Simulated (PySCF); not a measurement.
```yaml
atoms:
  - { symbol: C, position_ang: [3.8366, -0.6212, -0.4676] }
  - { symbol: S, position_ang: [2.4157, 0.4288, -0.0246] }
  - { symbol: C, position_ang: [1.1231, -0.6148, -0.5435] }
  - { symbol: C, position_ang: [-0.1945, -0.3758, -0.4652] }
  - { symbol: C, position_ang: [-0.8501, 0.7933, 0.0662] }
  - { symbol: C, position_ang: [-0.0781, 1.8574, 0.6021] }
  - { symbol: N, position_ang: [0.4500, 2.7694, 1.0557] }
  - { symbol: C, position_ang: [-2.1939, 0.9539, 0.0905] }
  - { symbol: Si, position_ang: [-3.4785, -0.2616, -0.5444] }
  - { symbol: H, position_ang: [3.8274, -0.8218, -1.5347] }
  - { symbol: H, position_ang: [4.7262, -0.0582, -0.2050] }
  - { symbol: H, position_ang: [3.8031, -1.5453, 0.1018] }
  - { symbol: H, position_ang: [1.4702, -1.5432, -0.9709] }
  - { symbol: H, position_ang: [-0.8658, -1.1373, -0.8397] }
  - { symbol: H, position_ang: [-2.5609, 1.8796, 0.5173] }
  - { symbol: H, position_ang: [-3.3849, -1.5236, 0.1974] }
  - { symbol: H, position_ang: [-3.2631, -0.5216, -1.9711] }
  - { symbol: H, position_ang: [-4.7912, 0.3483, -0.3405] }
```

Geometry: GFN2-xTB.

Theory: PySCF 2.14.0, PBE0/pcSseg-1, SCF density, gas phase, non-relativistic.

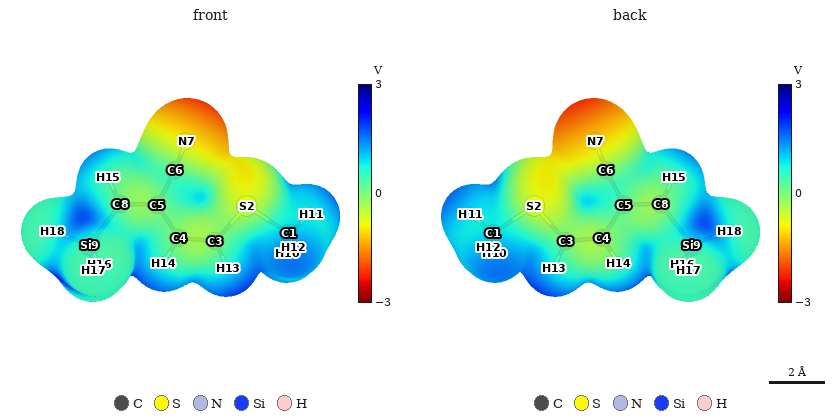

C$_{6}$H$_{9}$NSSi (SMILES CS/C=C\C(C#N)=C/[SiH3]). The electrostatic potential painted on the density surface at 0.004 e/bohr³, seen from the front and from behind; red is negative and blue positive.

Which sites attract a positive test charge, and which a negative one?

Answer. A positive charge is drawn to the negative regions and a negative charge to the positive ones. The most negative region (about −2.1 V) lies over N7, the most positive (about +1.9 V) over Si9 and H13. N7 is a likely acceptor of a hydrogen bond.

What dipole moment does the calculation give?

Answer. Its dipole moment is 4.37 D.

Cost: the PBE0/pcSseg-1 NMR shielding run behind this (18 atoms in its input) needed 55 s of wall time on one thread of Arm Neoverse V2, with a peak memory of 0.94 GiB. The host was shared, so the time is rough.
